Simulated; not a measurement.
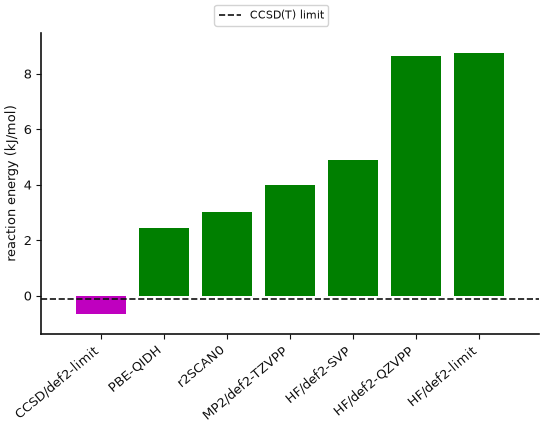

Electronic reaction energy of CH₃F₂GaO (C[O][Ga]([F])[F]) + CH₅N (CN) → CH₄F₂GaN (C[NH][Ga]([F])[F]) + CH₄O (CO) (SMILES in brackets) at several levels (functionals in def2-TZVPP unless a basis is named), isolated molecules at PBE0-D4 triple-zeta geometries, minima by their frequencies, no zero-point or thermal terms. The line is frozen-core CCSD(T) at the basis limit (MP2 extrapolated from triple and quadruple zeta, plus CCSD(T) less MP2 in a smaller set). PBE-QIDH holds a correlation term that converges slowly with the basis, so part of the distance to the limit is basis error. No dispersion term is added to PBE-QIDH. The distance of MP2/def2-TZVPP and HF/def2-SVP to the limit includes basis error. The limit lies 4.7 kJ/mol from CCSD(T)/def2-TZVPP, so the line itself is uncertain by a part of that.

Question: What do zero-point energy and temperature add?

Answer: Zero-point change −1.0 kJ/mol; at 298.15 K and 1 bar the CCSD(T) limit plus thermal terms gives an enthalpy of reaction of −0.9 and a free energy of 0.1 kJ/mol (harmonic PBE0-D4 modes, ideal gas).

Question: What range do the values span, the line included?

Answer: From −0.6 kJ/mol (CCSD/def2-limit) to 8.7 kJ/mol (HF/def2-limit).

Known limits of this run: no scalar relativity up to krypton; outer-core shells are correlated without core-valence functions, which makes the correlated values less sure; one conformer of each flexible molecule.
